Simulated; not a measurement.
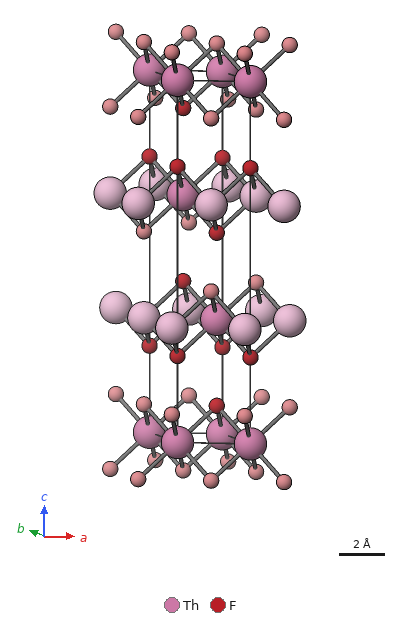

Figure 1. The input geometry (ball-and-stick view of the cell 3 times as large as that of the calculation, set on its symmetry axes, seen slightly off an axis; neighbours outside the cell are drawn fainter). Near neighbours in the crystal (not all of them lie inside the picture): Th has 6 F at 2.48 Å; F has 3 Th at 2.48 Å.

**Single-point calculation, with input and output: ThF$_{2}$**

- system: ThF$_{2}$ (R-3m, 3 atoms in the cell)
- method: DFT, PBEsol, dispersion d3bjatm, plane waves, PAW, no spin polarisation

The structure was built on a prototype by a generator; it need not be a known phase.

What the program printed:
```
basis.fft_grid_basis auto: the FFT boxes are laid along the combinations [[1, -1, 0], [0, 1, 0], [0, -1, 1]] of the cell's own vectors, 3.330, 5.852 and 3.330 Å long. The dense box has 24×40×24 points. Along the cell's own vectors, as sized, it would have 40×40×40, 2.78 times as many. Of the 12 symmetry operations that the crystal satisfies within crystal.symmetry.tolerance (time reversal apart; of a slab, those that keep its plane) the dense box along the cell's own vectors carries 12, and the one as laid loses 8 of those. basis.fft_grid_basis: typed keeps the cell's own vectors: state it where this run's energies or levels are differenced outside the engine with another run's, or held beside a run that keeps those vectors. Those combinations have planes normal to reciprocal vector 3, as the cell's own vectors have. Each planar average written beside output.write_density, output.write_potential has a row for each plane of the box: 24. The volumetric files lie along those combinations, not along the cell's own vectors: a cube or XSF file states them, and fields.json those of NumPy files.
Engine: dft, aarch64-unknown-linux-gnu
Pseudopotentials: kind: paw
Pseudopotential: Th, paw, valence charge 12, recommended cutoff 420 eV (normal), Th.paw
Pseudopotential: F, paw, valence charge 7, recommended cutoff 420 eV (normal), F.paw
Functional definition: PBEsol
  exchange = pbesol_x
  correlation = pbesol_c
Crystal: 3 atoms, lattice volume = 53.072 Å³
Basis set: ecut = 420 eV, 1051 PW (Γ), FFT grids on a1−a2, a2, −a2+a3, exchange–correlation on 48×80×48 points (8 copies of the dense FFT grid, shifted against one another)
Bands: 17, of which v1, the nominal top of the filled ones, is band 13 counted from 1 (12 counted from 0)
Symmetry: 12 space group operations
Space group: R-3m (ITA 166), of the structure as read, at distance tolerance 3.8e-5 Å
k-points: 189 of 1728
Non-local potential: Th, projectors of the file, l = 0: 3, l = 1: 2, l = 2: 2, l = 3: 3
Non-local potential: F, projectors of the file, l = 0: 2, l = 1: 2, l = 2: 1
PAW form: soft (Blöchl's): semilocal exchange-correlation on the pseudo side does not see the compensation charge
PAW frozen core: Th, regenerated for the run's functional, and the local potential with it (the file was generated under x = pbe(κ = 0.804, μ = 0.2195149727645171), c = pbe(β = 0.06672455060314922))
PAW frozen core: F, regenerated for the run's functional, and the local potential with it (the file was generated under x = pbe(κ = 0.804, μ = 0.2195149727645171), c = pbe(β = 0.06672455060314922))
PAW one-centre angular grid: Th, 590 points (default); XC on 64 Gauss nodes
PAW one-centre angular grid: F, 110 points (default); XC on 64 Gauss nodes
Initial density: superposition of atomic densities (neutral atoms: chi_scale 0, normalization atom), corrected by the library's trained network
Initial wavefunctions: pseudopotential atomic-orbital guess
Functional: x = pbesol(κ = 0.804, μ = 0.12345679012345678), c = pbesol(β = 0.046)
SCF iter   1: F=—  HF=-14660.785791 eV  |F-HF|=—  |Δ(HF+E_count)|=         —  Δρ=1.09e-2  dr2=3.18e-2  ethr=1.77e-3  ⟨swp⟩=5.3  Hψ=15156  notcnv=0
preconditioner: auto → LDOS  [metal: Δε(μ)=0.004 eV  Ē_g=13.774 eV  σ=0.050 eV  W_gap=0.05  n_scr=16 (ndim 8)  ℏωp=25.0 eV  f_vac=0.120  D(μ)=1.62/eV (n_scr^D=16)  β→1.0]
SCF iter   2: F=—  HF=-14660.790769 eV  |F-HF|=—  |Δ(HF+E_count)|=   4.98e-3  Δρ=8.85e-3  dr2=2.25e-2  ethr=1.22e-4  ⟨swp⟩=5.2  Hψ=11917  notcnv=0  defer=23
iter 3 solved again at ethr=7.36e-6 eV; its pass at ethr=8.66e-5 eV (dr2=1.91e-3 eV) is discarded
SCF iter   3: F=—  HF=-14660.784978 eV  |F-HF|=—  |Δ(HF+E_count)|=   5.79e-3  Δρ=2.62e-3  dr2=2.00e-3  ethr=7.36e-6  ⟨swp⟩=3.6  Hψ=15661  notcnv=0  defer=23
SCF iter   4: F=—  HF=-14660.784602 eV  |F-HF|=—  |Δ(HF+E_count)|=   3.76e-4  Δρ=4.48e-4  dr2=6.18e-5  ethr=7.36e-6  ⟨swp⟩=3.0  Hψ=7200  notcnv=0  defer=6
SCF iter   5: F=—  HF=-14660.784646 eV  |F-HF|=—  |Δ(HF+E_count)|=   4.37e-5  Δρ=1.24e-4  dr2=1.23e-5  ethr=2.38e-7  ⟨swp⟩=5.0  Hψ=8888  notcnv=0  defer=2
SCF iter   6: F=—  HF=-14660.784644 eV  |F-HF|=—  |Δ(HF+E_count)|=   2.30e-6  Δρ=5.46e-5  dr2=1.30e-6  ethr=4.72e-8  ⟨swp⟩=3.9  Hψ=7381  notcnv=0  defer=3
SCF iter   7: F=—  HF=-14660.784644 eV  |F-HF|=—  |Δ(HF+E_count)|=   1.56e-7  Δρ=2.05e-5  dr2=2.05e-7  ethr=4.99e-9  ⟨swp⟩=5.1  Hψ=9271  notcnv=0  defer=1
SCF iter   8: F=-14660.784644 eV  HF=-14660.784644 eV  |F-HF|=3.50e-8  |Δ(HF+E_count)|=   3.26e-8  Δρ=8.50e-6  dr2=4.07e-8  ethr=7.89e-10  ⟨swp⟩=3.1  Hψ=6610  notcnv=0  defer=1
SCF 1 converged in 8 iterations: F = -14660.784644 eV  dr2 = 4.07e-8
  Residual-converged pass: ⟨swp⟩=8.7  Hψ=18254  notcnv=0  max |occ|·‖R‖ = 1.0e-8 eV (tolerance 1.0e-8 eV)  dr2=2.88e-8  dr2_onsite=1.82e-9  max |Δocc| = 2.7e-8
  greatest PAW one-centre occupation: 0.978 electrons in one spin orbital (limit 2), on the Th atom at site 0 (counted from 0), in its partial waves of l = 0
```

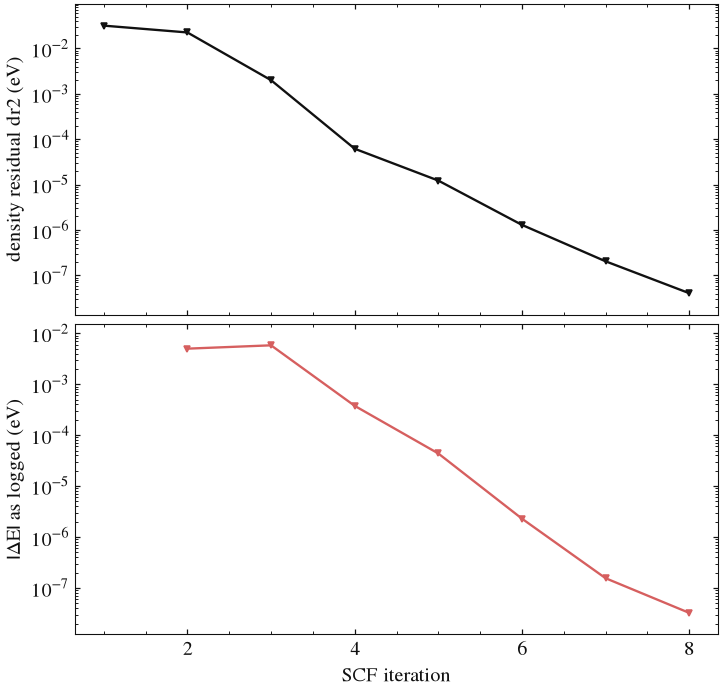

Figure 2. Convergence of the self-consistent field: density residual dr2 and size of the energy change against the SCF iteration. The residual falls at every step.

```
SCF converged after 8 iterations
Free energy (F): -14660.784644 eV
Harris-Foulkes:  -14660.784644 eV  (|F-HF|=3.50e-8)
Internal energy: -14660.782520 eV  (E = F + TS)
E sigma→0 (E₀):  -14660.783582 eV
Entropy (-TS):   -0.002123 eV (-0.708 meV/atom)
Fermi energy:    11.243642 eV
--- Per-component energies (eV) ---
  E_band       = -77.368720
  E_kinetic    = 641.325573
  E_local      = -1654.683036  (includes V_loc(G=0)·N_el)
  E_nonlocal   = 308.508188
  E_hartree    = 594.395334
  E_xc         = -544.183218
  E_vxc        = -382.025020  (∫ρ·V_xc dr)
  E_paw        = -12261.512058  (= ΣΔE_a)
  E_vpaw       = -179.292503  (= ΣTr[D̂ρ^β])
  E_aug_tail   = 0.004026  (compensation charges beyond the density's cutoff)
  E_ewald      = -1744.307785
  E_disp       = -0.551758  (pairwise vdW)
  E_core_change = 0.222214  (= ΣΔE_core)
  E_smearing   = -0.002123  (= −TS)
  E_closure    = -0.000000  (closes the sum)
  Σ components = -14660.784644   (vs F -14660.784644, Δ=0.00e0)
--- Forces (eV/Å), atoms counted from 1 ---
  atom   1  Th     0.00000000     0.00000000     0.00000000
  atom   2  F     -0.00000000     0.00000000    -0.00874919
  atom   3  F      0.00000000    -0.00000000     0.00874919
  max |Σ_I F_I| component: 1.73e-18 eV/Å
--- Stress (GPa, compression-positive) ---
       -1.726237       0.000000       0.000000
        0.000000      -1.726237      -0.000000
        0.000000      -0.000000      -1.903879
  P = ⅓ Tr σ = -1.7855 GPa (-17.855 kbar)
--- Band table (eV; the first three rows and the last of 189) ---
  k-point 0: bands = ["-28.8224", "-14.2822", "-13.8655", "-6.0513", "-5.2090", "-5.2090", "3.5127", "4.3257", "4.3257", "4.8477", "4.8477", "4.9304", "10.2557", "11.6090", "12.8071", "13.3920", "13.3920"]
  k-point 1: bands = ["-28.7981", "-14.2605", "-13.8831", "-6.0835", "-5.4331", "-5.2711", "3.6570", "4.2824", "4.3274", "4.7470", "4.8632", "4.9715", "10.5186", "11.4053", "12.9237", "13.1979", "13.3905"]
  k-point 2: bands = ["-28.7307", "-14.2013", "-13.9340", "-6.2041", "-5.9520", "-5.4359", "3.8056", "4.3153", "4.3383", "4.5676", "4.9140", "5.0200", "10.7889", "11.3433", "12.9607", "13.1549", "13.4617"]
  k-point 188: bands = ["-28.8221", "-14.3996", "-13.7421", "-6.0432", "-5.2101", "-5.2101", "4.1185", "4.1214", "4.4121", "4.4121", "4.7612", "4.7612", "10.4706", "11.5868", "13.4351", "13.4351", "13.5099"]
```

File v_z.tsv:
```
# z_ang	v_es[eV]	v_tot[eV]
# format = dft-planar-average/11
# xc	pbesol
# density_cutoff_ev	1680
# datasets	Th=:simpson_from_first_knot:soft:shift=-831490	F=:simpson_from_first_knot:soft:shift=-301354
# lattice	1.664922211	0.961243287	5.526941695
# lattice	-1.664922211	0.961243287	5.526941695
# lattice	0.000000000	-1.922486574	5.526941695
# sites	3
# site	90	0.000000000	0.000000000	0.000000000
# site	9	0.000000000	-0.000000000	3.959845737
# site	9	0.000000000	-0.000000000	12.620979348
0.000000	-1.261284e0	-1.325226e1
0.243823	-1.409137e0	-1.334978e1
0.487646	-1.403829e0	-1.318908e1
0.731469	-8.953160e-1	-1.241550e1
0.975293	1.142532e-1	-1.104634e1
1.219116	1.608451e0	-9.130918e0
1.462939	3.412214e0	-6.872413e0
1.706762	5.311730e0	-4.500938e0
1.950585	7.140404e0	-2.193412e0
2.194408	8.783792e0	-9.345449e-2
2.438231	1.017565e1	1.672885e0
2.682054	1.124136e1	2.977962e0
2.925878	1.169381e1	3.511889e0
3.169701	1.124136e1	2.977962e0
3.413524	1.017565e1	1.672885e0
3.657347	8.783792e0	-9.345449e-2
3.901170	7.140404e0	-2.193412e0
4.144993	5.311730e0	-4.500938e0
4.388816	3.412214e0	-6.872413e0
4.632640	1.608451e0	-9.130918e0
4.876463	1.142532e-1	-1.104634e1
5.120286	-8.953160e-1	-1.241550e1
5.364109	-1.403829e0	-1.318908e1
5.607932	-1.409137e0	-1.334978e1
```

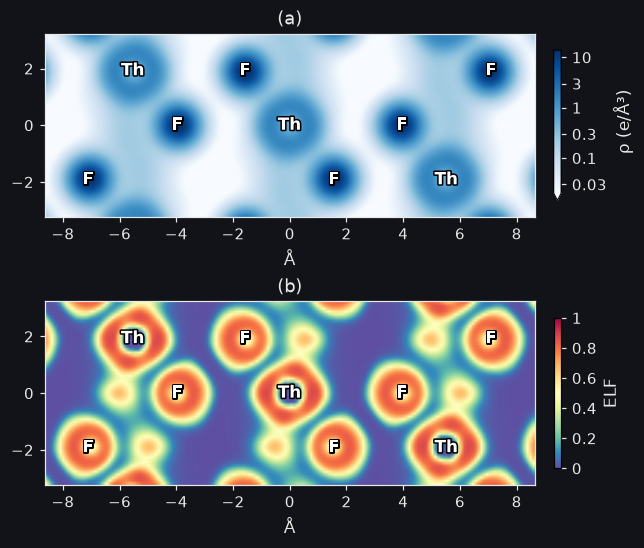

Figure 3. (a) valence electron density; (b) electron localisation function on the (110) plane of the conventional cell. Atoms in the plane: Th and F. Th–F (2.48 Å): the density is about 0.41 e/Å³ at the midpoint, with its minimum of 0.35 e/Å³ about 1.4 Å from Th; the ELF is about 0.20 at the midpoint; no shared pair; the contact is polar. Away from the nuclei the density in this plane falls to 0.004 e/Å³ at its lowest.The strong features right at Th lie inside the PAW spheres (semicore, d or f shells) and say nothing about bonding. Core electrons are frozen (PAW), so the fields are smoothed inside the atomic spheres.

The run was set up as follows.

Input:
```yaml
crystal:
  lattice:
    - [1.664922211323, 0.9612432868869, 5.5269416951]
    - [-1.664922211323, 0.9612432868869, 5.5269416951]
    - [0.0, -1.922486573774, 5.5269416951]
  atoms:
    - { symbol: Th, position: [0.0, 0.0, 0.0] }
    - { symbol: F, position: [0.2388207895, 0.2388207895, 0.2388207895] }
    - { symbol: F, position: [0.7611792105, 0.7611792105, 0.7611792105] }
basis:
  ecutwfc: 420
  ecutrho_ratio: 4
  precision: f64
kpoints:
  mp_grid: { grid: [12, 12, 12] }
hamiltonian:
  xc: pbesol
  dispersion: d3bjatm
scf:
  occupations: { method: gaussian, width: 0.05 }
  eigensolver: { kind: davidson }
output:
  forces: true
  stress: true
  write_density: true
  write_potential: true
  elf: true
  volumetric_format: npy
```

Launched with:
```bash
dft run input.yaml --threads 4 --pin off --max-ram 4096MiB --backend cpu --events-out ev --progress --plain --runs-dir out
```

Results in brief:

```json
{"quantity": "outcome", "value": "converged"}
{"quantity": "space group (tolerance 0.01 Å)", "value": "R-3m (166)"}
{"quantity": "electrons treated", "value": "26"}
{"quantity": "free energy", "value": "−14660.7846 eV"}
{"quantity": "Fermi energy", "value": "11.244 eV"}
{"quantity": "pressure", "value": "−1.79 GPa"}
{"quantity": "largest force (length of the vector)", "value": "0.009 eV/Å"}
{"quantity": "hardware", "value": "4 threads of Arm Neoverse V1, 24 GiB of memory available, shared host"}
{"quantity": "wall time", "value": "5 s (CPU time 19 s)"}
{"quantity": "peak memory", "value": "0.41 GiB"}
```

Settings chosen away from the usual ones: hamiltonian.dispersion = "d3bjatm", scf.eigensolver.kind = "davidson", basis.precision = "f64". Spin–orbit coupling is left out, which matters for Th.
